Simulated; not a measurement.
## Electronic structure of C2H5F3Si (SMILES C[SiH2]C(F)(F)F) in real space

```xyz
11

C    -0.3495   -1.1598    1.0510
Si    0.6667   -0.3591   -0.2845
C    -0.1630    1.3246   -0.7498
F    -1.4250    1.1558   -1.1948
F     0.5026    1.9847   -1.7137
F    -0.2386    2.1561    0.3095
H     0.0875   -2.1166    1.3453
H    -1.3680   -1.3419    0.7021
H    -0.3967   -0.5194    1.9342
H     2.0431   -0.0270    0.1574
H     0.7062   -1.1543   -1.5359
```

Geometry: PBE0-D4/def2-TZVP.

Level of theory: RKS PBE0-D4/def2-TZVPP.

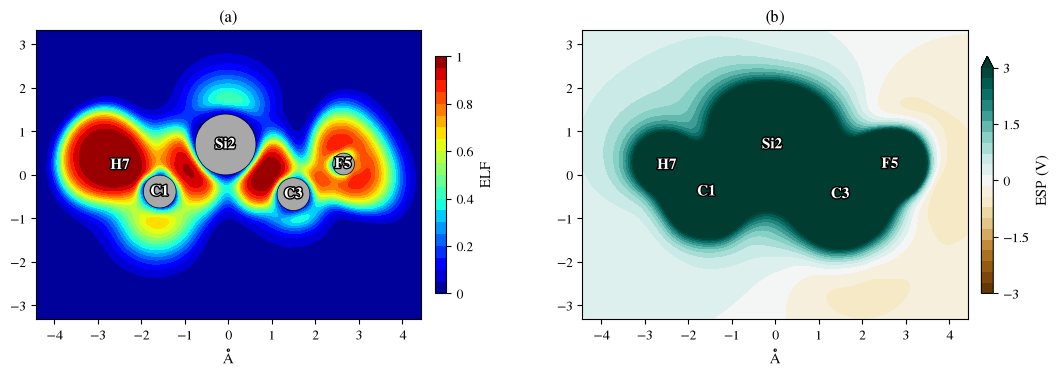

Figure 1. (a) electron localisation function; (b) molecular electrostatic potential on the plane of atoms Si2, C1 and H7. Grey discs cover the atomic cores in the ELF map.

> Interpret the plot.

Atoms in the plane: C, Si, F and H. C–F (1.34 Å): the ELF peaks at about 0.85 between the atoms, as expected for a shared but strongly polarised pair. C–Si (1.86 Å): the ELF peaks at about 0.95 between the atoms, as expected for localised, covalent bonding. C–H (1.09 Å): the ELF climbs to about 1 towards the hydrogen, as it does in any bond to H: a covalent bond by its length. C–Si (1.93 Å): the ELF peaks at about 1 between the atoms: a covalent bond. The ELF also peaks beside F5, away from the bonds: lone-pair regions. In this plane, outside the dense part of the molecule, the potential is most negative (−0.7 V) near F5.

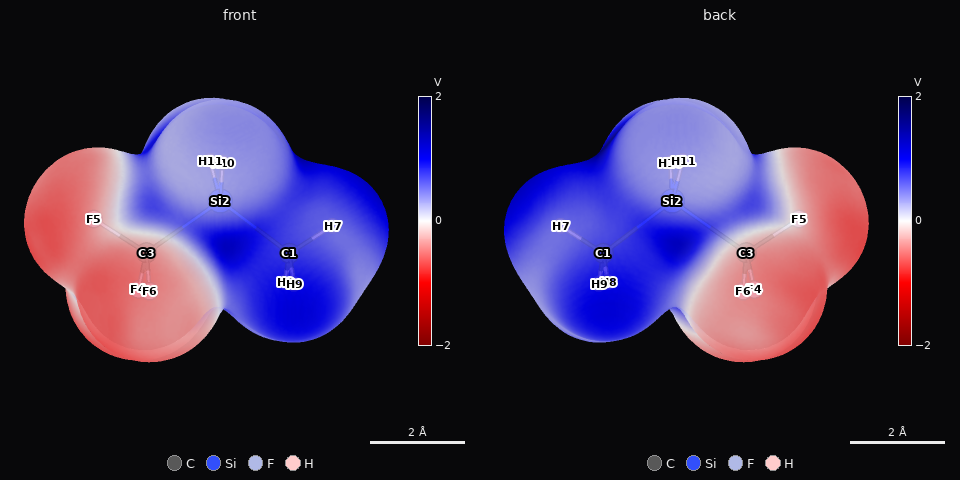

Figure 2. The molecular electrostatic potential painted on the density surface at 0.002 e/bohr³, seen from the front and from behind; red is negative and blue positive.

> Which sites attract a positive test charge, and which a negative one?

A positive charge is drawn to the negative regions and a negative charge to the positive ones. The most negative region (about −0.7 V) lies over F4, F5 and F6, the most positive (about +1.6 V) over Si2.

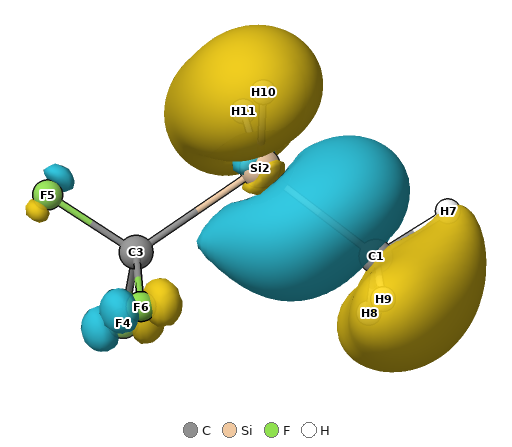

Figure 3. The HOMO−1 at ±0.1 Å⁻³ᐟ² (yellow and cyan are the two phases), seen across its widest extent.

> What is the character of this orbital?

It lies mainly on C1 (about 35 %), Si2 (about 30 %), H11 (about 10 %) and H10 (about 10 %). Its energy is −9.84 eV.

Run time: a run of the PBE0-D4/def2-TZVPP single point behind this (11 atoms in its input) needed 3.3 s on 4 threads of Arm Neoverse V1. Command: `dft run in.yaml --threads 4 --pin off --events-out ev --progress --plain --max-ram 10444MiB`. The host was shared with other jobs. The program was a development build.
